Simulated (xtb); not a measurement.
Run report: CHBr2Cl, geometry relaxation (part 1 of 2)

The run: geometry relaxation of CHBr2Cl, SMILES ClC(Br)Br. Method and program: GFN1-xTB (xtb 6.7.1 later snapshot).

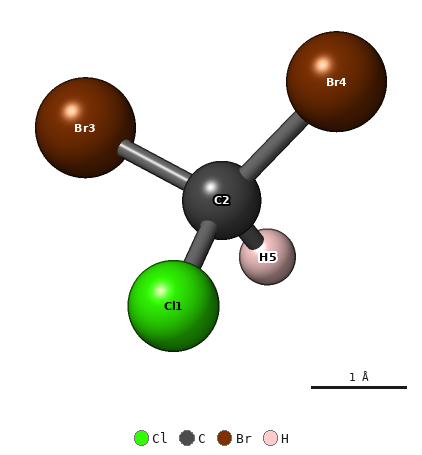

**Figure 1.** The structure as given in the input (ball-and-stick view, seen at a tilt; atoms are numbered from 1 in the order of the input). Bond lengths as drawn: Br–C 1.87 to 1.88 Å, C–Cl 1.60 Å and C–H 1.07 Å.

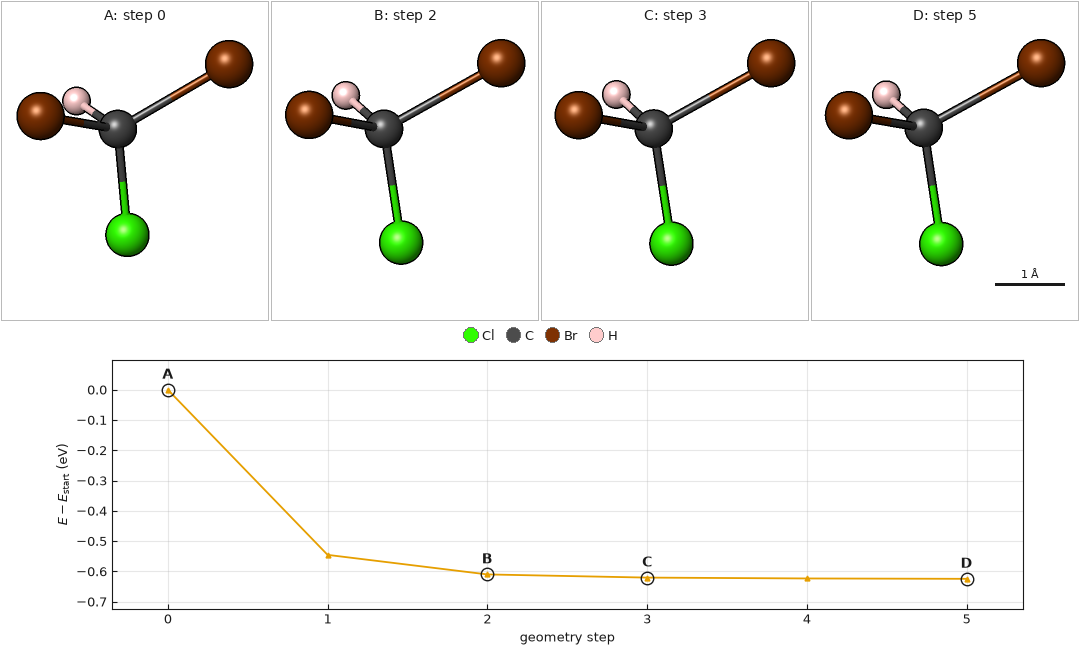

**Figure 2.** Frames of the relaxation (ball-and-stick view, seen at a tilt) above the curves, on which the letters mark them (steps are counted from 0).

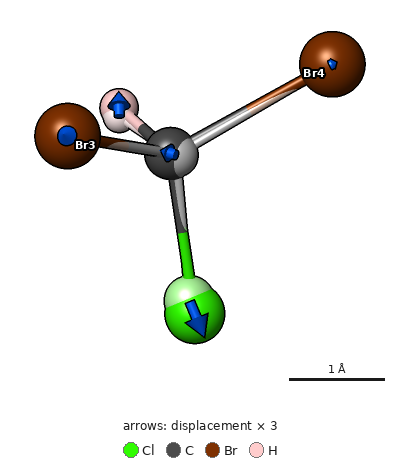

**Figure 3.** Start (faint) and end (solid) with the displacements as blue arrows, magnified 3 times (ball-and-stick view, seen at a tilt). The two geometries are laid on each other by the best rigid fit. The energy falls by 0.624 eV in 5 geometry steps. The atom that moves furthest after the best rigid fit is Cl1 (0.14 Å). By element the largest moves are Cl 0.14 Å, H 0.10 Å, Br 0.08 Å, C 0.07 Å. Distances before and after: Cl1–C2 1.601 → 1.750 Å, C2–Br4 1.874 → 1.953 Å, C2–Br3 1.876 → 1.950 Å, C2–H5 1.075 → 1.082 Å. Among the angles that change: Cl1–C2–H5 102.3° → 109.4°, Br3–C2–H5 102.5° → 107.1°, Cl1–C2–Br4 115.2° → 110.9°. (Atoms are counted from 1 in the order of the input.)

These pictures come from the run below.

Input (mol.xyz)
```
5

Cl    -0.55750     0.41026     1.45430
C      0.01437     0.10035    -0.00844
Br     1.20124    -1.35213     0.01780
Br    -1.27412     0.00884    -1.36618
H      0.67023     0.93451    -0.17886
```

Command:
```bash
xtb mol.xyz -o sloppy --uhf 0 --gfn 1 | tee xtb.out
```

Output
```
* xtb version 6.7.1
   ID    Z sym.   atoms
    1   17 Cl     1
    2    6 C      2
    3   35 Br     3, 4
    4    1 H      5

           -------------------------------------------------
          |                Calculation Setup                |
           -------------------------------------------------

          program call               : xtb mol.xyz -o sloppy --uhf 0 --gfn 1
          coordinate file            : mol.xyz
          omp threads                :                     1

           -------------------------------------------------
          |                 G F N 1 - x T B                 |
           -------------------------------------------------

      * Hamiltonian:
        H0-scaling (s, p, d)           1.850000    2.250000    2.000000
        zeta-weighting                 0.000000
      * Dispersion:
        s8                             2.400000
        a1                             0.630000
        a2                             5.000000
        s9                             0.000000
      * Repulsion:
        kExp                           1.500000
        rExp                           1.000000
      * Coulomb:
        alpha                          2.000000
        third order                    atomic
        anisotropic                    false
      * Halogen bond correction:
        rad-scale                      1.300000
        damping                        0.440000

          ...................................................
          :                      SETUP                      :
          :.................................................:
          :  # basis functions                  36          :
          :  # atomic orbitals                  33          :
          :  # shells                           13          :
          :  # electrons                        26          :
          :  # halogen bonds                     0          :
          :  max. iterations                   250          :
          :  Hamiltonian                  GFN1-xTB          :
          :  restarted?                      false          :
          :  GBSA solvation                  false          :
          :  PC potential                    false          :
          :  electronic temp.          300.0000000     K    :
          :  accuracy                    1.0000000          :
          :  -> integral cutoff          0.2500000E+02      :
          :  -> integral neglect         0.1000000E-07      :
          :  -> SCF convergence          0.1000000E-05 Eh   :
          :  -> wf. convergence          0.2000000E-04 e    :
          :  Broyden damping             0.4000000          :
          :  net charge                          0          :
          :  unpaired electrons                  0          :
          ...................................................

 iter      E             dE          RMSdq      gap      omega  full diag
   1    -14.6263909 -0.146264E+02  0.559E+00    4.84       0.0  T
   2    -14.6753329 -0.489420E-01  0.390E+00    4.55       1.0  T
   3    -14.6838538 -0.852092E-02  0.199E+00    4.68       1.0  T
   4    -14.6860375 -0.218370E-02  0.277E-01    4.62       1.0  T
   5    -14.6863125 -0.275015E-03  0.757E-02    4.65       1.0  T
   6    -14.6863470 -0.344690E-04  0.688E-03    4.64       6.5  T
   7    -14.6863470 -0.556025E-07  0.642E-03    4.64       7.0  T
   8    -14.6863473 -0.233598E-06  0.451E-04    4.64      99.2  T
   9    -14.6863473 -0.235659E-09  0.235E-04    4.64     190.2  T
  10    -14.6863473 -0.317735E-09  0.261E-06    4.64   17124.7  T
  11    -14.6863473 -0.319744E-13  0.490E-08    4.64  100000.0  T

   *** convergence criteria satisfied after 11 iterations ***

         #    Occupation            Energy/Eh            Energy/eV
      -------------------------------------------------------------
         1        2.0000           -0.9471983             -25.7746
       ...           ...                  ...                  ...
         7        2.0000           -0.5529212             -15.0458
         8        2.0000           -0.4713605             -12.8264
         9        2.0000           -0.4681294             -12.7384
        10        2.0000           -0.4508206             -12.2675
        11        2.0000           -0.4458694             -12.1327
        12        2.0000           -0.4401704             -11.9776
        13        2.0000           -0.4347789             -11.8309 (HOMO)
        14                         -0.2641682              -7.1884 (LUMO)
        15                         -0.2310567              -6.2874
        16                         -0.1744891              -4.7481
        17                         -0.1276710              -3.4741
        18                         -0.1174308              -3.1955
       ...                                ...                  ...
        33                          0.5154634              14.0265
      -------------------------------------------------------------
                  HL-Gap            0.1706107 Eh            4.6426 eV
             Fermi-level           -0.3494735 Eh           -9.5097 eV

 SCC (total)                   0 d,  0 h,  0 min,  0.006 sec
 SCC setup                      ...        0 min,  0.000 sec (  1.133%)
 Dispersion                     ...        0 min,  0.000 sec (  0.441%)
 classical contributions        ...        0 min,  0.000 sec (  0.084%)
 integral evaluation            ...        0 min,  0.001 sec ( 22.779%)
 iterations                     ...        0 min,  0.002 sec ( 40.087%)
 molecular gradient             ...        0 min,  0.002 sec ( 32.929%)
 printout                       ...        0 min,  0.000 sec (  2.341%)

         :::::::::::::::::::::::::::::::::::::::::::::::::::::
         ::                     SUMMARY                     ::
         :::::::::::::::::::::::::::::::::::::::::::::::::::::
         :: total energy             -14.622237122381 Eh    ::
         :: gradient norm              0.150229290284 Eh/a0 ::
         :: HOMO-LUMO gap              4.642554749327 eV    ::
         ::.................................................::
         :: SCC energy               -14.686347274786 Eh    ::
         :: -> electrostatic           0.008654459919 Eh    ::
         :: repulsion energy           0.066356710630 Eh    ::
         :: dispersion energy         -0.002246558225 Eh    ::
         :: halogen bond corr.         0.000000000000 Eh    ::
         :: add. restraining           0.000000000000 Eh    ::
         :: total charge              -0.000000000000 e     ::
         :::::::::::::::::::::::::::::::::::::::::::::::::::::

      -----------------------------------------------------------
     |                   =====================                   |
     |                        A N C O P T                        |
     |                   =====================                   |
     |               Approximate Normal Coordinate               |
     |                Rational Function Optimizer                |
      -----------------------------------------------------------

          ...................................................
          :                      SETUP                      :
          :.................................................:
          :   optimization level            sloppy          :
          :   max. optcycles                   200          :
          :   ANC micro-cycles                  20          :
          :   degrees of freedom                 9          :
          :.................................................:
          :   RF solver                   davidson          :
          :   write xtbopt.log                true          :
          :   linear?                        false          :
          :   energy convergence         0.1000000E-03 Eh   :
          :   grad. convergence          0.6000000E-02 Eh/α :
          :   maximum RF displ.          1.0000000          :
          :   Hlow (freq-cutoff)         0.1000000E-01      :
          :   Hmax (freq-cutoff)         5.0000000          :
          :   S6 in model hess.         20.0000000          :
          ...................................................

generating ANC from exact Hessian ...
Using Lindh-Hessian (1995)
 Shifting diagonal of input Hessian by    0.0000000000000000
 Lowest  eigenvalues of input Hessian
    0.000000    0.000000    0.000000    0.000000    0.000000    0.000000
    0.023150    0.056054    0.057627    0.089247    0.163106    0.378675
    0.801200    1.001073    1.724226
 Highest eigenvalues
    0.089247    0.163106    0.378675    0.801200    1.001073    1.724226

........................................................................
.............................. CYCLE    1 ..............................
........................................................................

 iter      E             dE          RMSdq      gap      omega  full diag
   1    -14.6863473 -0.146863E+02  0.674E-10    4.64       0.0  T
   2    -14.6863473  0.159872E-13  0.253E-10    4.64  100000.0  T
   3    -14.6863473 -0.710543E-14  0.114E-10    4.64  100000.0  T
     SCC iter.                  ...        0 min,  0.001 sec
     gradient                   ...        0 min,  0.002 sec
 * total energy  :   -14.6222371 Eh     change       -0.8881784E-14 Eh
   gradient norm :     0.1502293 Eh/α   predicted     0.0000000E+00 (-100.00%)
   displ. norm   :     0.2941125 α      lambda       -0.3327203E-01
   maximum displ.:     0.2327423 α      in ANC's #6, #4, #1, ...

........................................................................
.............................. CYCLE    2 ..............................
........................................................................

 iter      E             dE          RMSdq      gap      omega  full diag
   1    -14.6852856 -0.146853E+02  0.286E-01    4.36       0.0  T
   2    -14.6853536 -0.680264E-04  0.181E-01    4.40       1.0  T
   3    -14.6853833 -0.297537E-04  0.104E-01    4.37       1.0  T
   4    -14.6853990 -0.156828E-04  0.978E-03    4.38       4.6  T
   5    -14.6853993 -0.278086E-06  0.247E-03    4.38      18.1  T
   6    -14.6853993 -0.367006E-07  0.242E-04    4.38     185.0  T
   7    -14.6853993 -0.297957E-09  0.825E-05    4.38     541.8  T
   8    -14.6853993 -0.354383E-11  0.427E-05    4.38    1047.1  T
     SCC iter.                  ...        0 min,  0.001 sec
     gradient                   ...        0 min,  0.002 sec
 * total energy  :   -14.6422743 Eh     change       -0.2003716E-01 Eh
   gradient norm :     0.0527404 Eh/α   predicted    -0.1807506E-01 (  -9.79%)
   displ. norm   :     0.1117379 α      lambda       -0.3821408E-02
   maximum displ.:     0.0656342 α      in ANC's #6, #5, #3, ...

........................................................................
.............................. CYCLE    3 ..............................
........................................................................

 iter      E             dE          RMSdq      gap      omega  full diag
   1    -14.6831405 -0.146831E+02  0.101E-01    4.29       0.0  T
   2    -14.6831659 -0.253658E-04  0.716E-02    4.32       1.0  T
   3    -14.6831803 -0.144618E-04  0.361E-02    4.31       1.2  T
   4    -14.6831810 -0.651098E-06  0.899E-03    4.31       5.0  T
   5    -14.6831810 -0.544484E-07  0.233E-03    4.31      19.2  T
   6    -14.6831811 -0.328119E-07  0.565E-04    4.31      79.1  T
   7    -14.6831811 -0.928837E-09  0.262E-05    4.31    1708.4  T
   8    -14.6831811 -0.255795E-12  0.138E-05    4.31    3243.2  T
     SCC iter.                  ...        0 min,  0.001 sec
     gradient                   ...        0 min,  0.002 sec
 * total energy  :   -14.6446485 Eh     change       -0.2374238E-02 Eh
   gradient norm :     0.0221164 Eh/α   predicted    -0.1934559E-02 ( -18.52%)
   displ. norm   :     0.0511692 α      lambda       -0.6214563E-03
   maximum displ.:     0.0280051 α      in ANC's #1, #5, #9, ...

........................................................................
.............................. CYCLE    4 ..............................
........................................................................
```

Timing: the xtb run behind this (5 atoms in its input) took 0.06 s (wall time) on one thread of Arm Neoverse V1. The host was shared with other jobs.
